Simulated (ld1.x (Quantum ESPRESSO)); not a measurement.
# Yb: generating and testing an RRKJ potential

Do these settings give a usable potential? It is generated, then checked for transferability, scattering, ghosts and hardness.

Method: ld1.x (Quantum ESPRESSO) 7.5, LDA (PW92), scalar-relativistic.

### 1 The atom and the settings

The settings as typed:

```json
{"element": "ytterbium (Yb, Z = 70)", "type": "norm-conserving RRKJ (Kleinman–Bylander form)", "frozen core": "[Xe]", "valence charge": "16", "reference configuration": "4f14 5d0 6s0 6p0 (charge +2)", "partial waves": "6p (bound, empty): rc 3.15 bohr; 5d (bound, empty): rc 1.80 bohr; 4f (bound): rc 0.80 bohr; 6s (bound, empty): rc 2.40 bohr", "local potential": "the s channel", "core correction": "not asked for"}
```

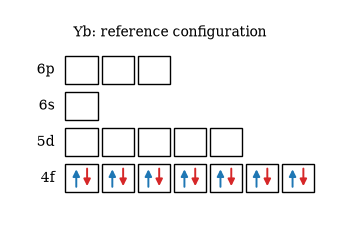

The outer shells as boxes. The arrows follow Hund's rule for the drawing; the calculation itself is spin-unpolarised.

An earlier all-electron run gives the scale for the radii.

All-electron outer shells of the reference configuration (LDA (PW92), scalar-relativistic, ld1.x):

| shell | level (eV) | outermost node (bohr) | outermost maximum (bohr) |
| --- | --- | --- | --- |
| 5s | -70.01 | 0.58 | 1.07 |
| 5p | -42.42 | 0.62 | 1.24 |
| 4f | -17.96 | – | 0.49 |
| 6s | -15.26 | 1.45 | 2.83 |
| 5d | -13.57 | 0.70 | 1.85 |
| 6p | -10.29 | 1.74 | 3.58 |

### 2 Generating the potential

File Yb.in:

```
 &input
   title='Yb', zed=70., rel=1, dft='PW', iswitch=3,
   config='[Xe] 4f14 5d0 6s0 6p0',
   nld=4, rlderiv=3.40, eminld=-3.0, emaxld=5.0, deld=0.02
 /
 &inputp
   pseudotype=2, tm=.false., lloc=0,
   nlcc=.false.,
   file_pseudopw='Yb.UPF', file_wfcaegen='ae.wfc', file_wfcncgen='nc.wfc', file_beta='beta', file_chi='chi'
 /
4
6P  2  1   0.00   0.00  3.15  3.15  0.0
5D  3  2   0.00   0.00  1.80  1.80  0.0
4F  4  3  14.00   0.00  0.80  0.80  0.0
6S  1  0   0.00   0.00  2.40  2.40  0.0
 &test
   configts(1)='4f14 5d0 6s0 6p0'
 /
```

Command:

```console
$ ld1.x < Yb.in > Yb.out
```

The output, Yb.out (without the banner and most projector matrices):

```text
     Program LD1 v.7.5
     --------------------------- All-electron run ----------------------------

     Yb
     scalar relativistic calculation

     atomic number is 70.00
     dft =PW   lsd =0 sic =0 latt =0  beta=0.20 tr2=1.0E-14
     Exchange-correlation= PW
                           (   1   4   0   0   0   0   0)
     mesh =1269 r(mesh) =  99.63413 a.u. xmin = -7.00 dx = 0.01250
     1 Ry =  13.60569312 eV, c = 137.03599908

     n l     nl                  e(Ry)          e(Ha)          e(eV)
     1 0     1S 1( 2.00)     -4498.6115     -2249.3057    -61206.7273
     2 0     2S 1( 2.00)      -763.1561      -381.5780    -10383.2673
     2 1     2P 1( 6.00)      -672.9738      -336.4869     -9156.2749
     3 0     3S 1( 2.00)      -172.8033       -86.4017     -2351.1092
     3 1     3P 1( 6.00)      -145.6229       -72.8114     -1981.2999
     4 0     4S 1( 2.00)       -34.8162       -17.4081      -473.6986
     4 1     4P 1( 6.00)       -25.8913       -12.9457      -352.2693
     3 2     3D 1(10.00)      -112.4762       -56.2381     -1530.3171
     5 0     5S 1( 2.00)        -5.1460        -2.5730       -70.0144
     5 1     5P 1( 6.00)        -3.1179        -1.5590       -42.4216
     4 2     4D 1(10.00)       -14.1460        -7.0730      -192.4657
     4 3     4F 1(14.00)        -1.3201        -0.6600       -17.9606
     5 2     5D 1( 0.00)        -0.9972        -0.4986       -13.5681
     6 0     6S 1( 0.00)        -1.1215        -0.5607       -15.2582
     6 1     6P 1( 0.00)        -0.7565        -0.3782       -10.2927

     final scf error:  1.3E-15 reached in  34 iterations

     Etot =  -28100.935796 Ry,  -14050.467898 Ha, -382332.708907 eV

     Ekin =   30620.163595 Ry,   15310.081797 Ha,  416608.549244 eV
     Encl =  -69120.715711 Ry,  -34560.357855 Ha, -940435.246399 eV
     Eh   =   10967.276892 Ry,    5483.638446 Ha,  149217.403789 eV
     Exc  =    -567.660572 Ry,    -283.830286 Ha,   -7723.415541 eV

     normalization and overlap integrals

     s(1S/1S) =  1.000000  <r> =   0.0197  <r2> =    0.0005  r(max) =   0.0125
     s(2S/2S) =  1.000000  <r> =   0.0834  <r2> =    0.0082  r(max) =   0.0708
     s(2P/2P) =  1.000000  <r> =   0.0742  <r2> =    0.0067  r(max) =   0.0572
     s(3S/3S) =  1.000000  <r> =   0.2169  <r2> =    0.0538  r(max) =   0.1997
     s(3P/3P) =  1.000000  <r> =   0.2164  <r2> =    0.0543  r(max) =   0.1972
     s(4S/4S) =  1.000000  <r> =   0.4882  <r2> =    0.2692  r(max) =   0.4557
     s(4P/4P) =  1.000000  <r> =   0.5186  <r2> =    0.3062  r(max) =   0.4790
     s(3D/3D) =  1.000000  <r> =   0.1962  <r2> =    0.0451  r(max) =   0.1595
     s(5S/5S) =  1.000000  <r> =   1.2066  <r2> =    1.6419  r(max) =   1.0661
     s(5P/5P) =  1.000000  <r> =   1.4404  <r2> =    2.3640  r(max) =   1.2386
     s(4D/4D) =  1.000000  <r> =   0.5605  <r2> =    0.3651  r(max) =   0.4912
     s(4F/4F) =  1.000000  <r> =   0.7794  <r2> =    0.8322  r(max) =   0.4851
     s(5D/5D) =  1.000000  <r> =   2.3836  <r2> =    6.6983  r(max) =   1.8478
     s(6S/6S) =  1.000000  <r> =   3.1842  <r2> =   11.3607  r(max) =   2.8264
     s(6P/6P) =  1.000000  <r> =   4.0143  <r2> =   18.1259  r(max) =   3.5841

     ------------------------ End of All-electron run ------------------------

     --------------------- Generating NC pseudopotential ---------------------

      Generating local pot.: lloc=0, matching radius rcloc =   2.4000

      Wfc   6P  rcut= 3.163  Estimated cut-off energy=       17.08 Ry
      This function has    0 nodes for 0 < r <    3.163

      Wfc   5D  rcut= 1.780  Estimated cut-off energy=       72.31 Ry
      This function has    0 nodes for 0 < r <    1.780

      Wfc   4F  rcut= 0.800  Estimated cut-off energy=      461.02 Ry
      This function has    0 nodes for 0 < r <    0.800

     ------------------- End of pseudopotential generation -------------------

     [... the all-electron block is printed once more ...]


     Computing logarithmic derivative in   3.38812
     Computing logarithmic derivative in   3.38812
     Computing the partial wave expansion
       no projector for channel:   0
     R is outside the sphere for l=    1 j= 0.00
     R is outside the sphere for l=    2 j= 0.00
     R is outside the sphere for l=    3 j= 0.00

     ---------------------- Testing the pseudopotential ----------------------

     Yb
     scalar relativistic calculation

     atomic number is 70.00   valence charge is 16.00
     dft =PW   lsd =0 sic =0 latt =0  beta=0.20 tr2=1.0E-14
     mesh =1269 r(mesh) =  99.63413 xmin = -7.00 dx = 0.01250

     n l     nl             e AE (Ry)        e PS (Ry)    De AE-PS (Ry)
     4 3     4F   1(14.00)       -1.32008       -1.32008        0.00000
     3 2     5D   1( 0.00)       -0.99723       -0.99724        0.00000
     1 0     6S   1( 0.00)       -1.12146       -1.12146       -0.00000
     2 1     6P   1( 0.00)       -0.75650       -0.75650        0.00000

     eps = 1.3E-15  iter =  6

     Etot =  -28100.935796 Ry,  -14050.467898 Ha, -382332.708907 eV
     Etotps =  -242.078604 Ry,    -121.039302 Ha,   -3293.647203 eV

     Ekin =     603.250322 Ry,     301.625161 Ha,    8207.638751 eV
     Encl =    -451.623892 Ry,    -225.811946 Ha,   -6144.656076 eV
     Ehrt =     233.198383 Ry,     116.599191 Ha,    3172.825631 eV
     Ecxc =     -30.227151 Ry,     -15.113575 Ha,    -411.261337 eV
     Epseu=    -596.676266 Ry,    -298.338133 Ha,   -8118.194172 eV

     ---------------------- End of pseudopotential test ----------------------
```

It took 2.6 s on 1 thread of Neoverse-V2, shared host. This counts the later configuration tests of the new file too.

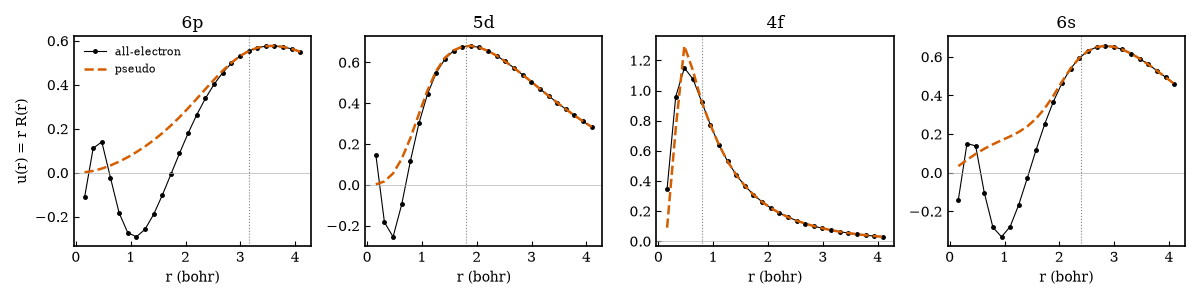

All-electron and pseudo partial waves (6p, 5d, 4f, 6s), with the matching radii dotted. The curves join 26 sampled radii, too few to resolve the innermost nodes.

[end of part 1 of 2]
